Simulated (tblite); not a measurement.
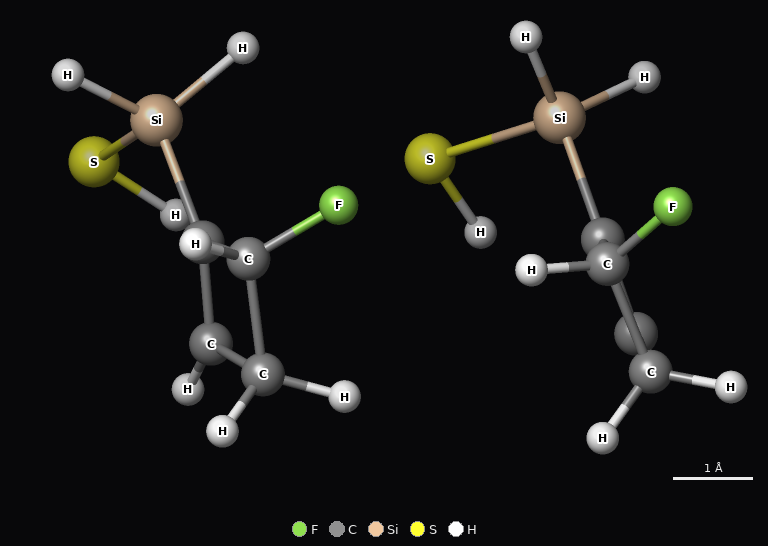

Two geometries of C4H7FSSi, drawn at one scale. One is the start of a relaxation, the other its converged end. A ball-and-stick model, seen from a free direction.

Level of theory: GFN2-xTB geometry optimisation, gas phase in tblite 0.8.0. 

**Which of the two is the end point?**

The left one is the relaxed one. The largest moves after the best rigid fit, 1.08 Å, are those of H atoms. Largest moves by element: H 1.08 Å, S 0.83 Å, F 0.83 Å, C 0.56 Å, Si 0.27 Å. Some distances before and after: H–Si 1.487 → 1.459 Å, C–F 1.347 → 1.372 Å, C–H 1.096 → 1.075 Å, H–S 1.343 → 1.324 Å. Among the angles between lasting bonds that change: S–Si–H 109.2° → 103.9°, F–C–H 110.8° → 106.7°, H–Si–H 110.4° → 113.9°. Among other motions, torsion angles change about C–Si by about 60°. After 132 geometry steps the energy has fallen by 0.124 eV.

Time and hardware: the GFN2-xTB geometry optimisation behind this (14 atoms in its input) needed 1.5 s on one thread of Arm Neoverse N1, with a peak memory of 0.18 GiB. The host was shared with other jobs, which can slow a run.
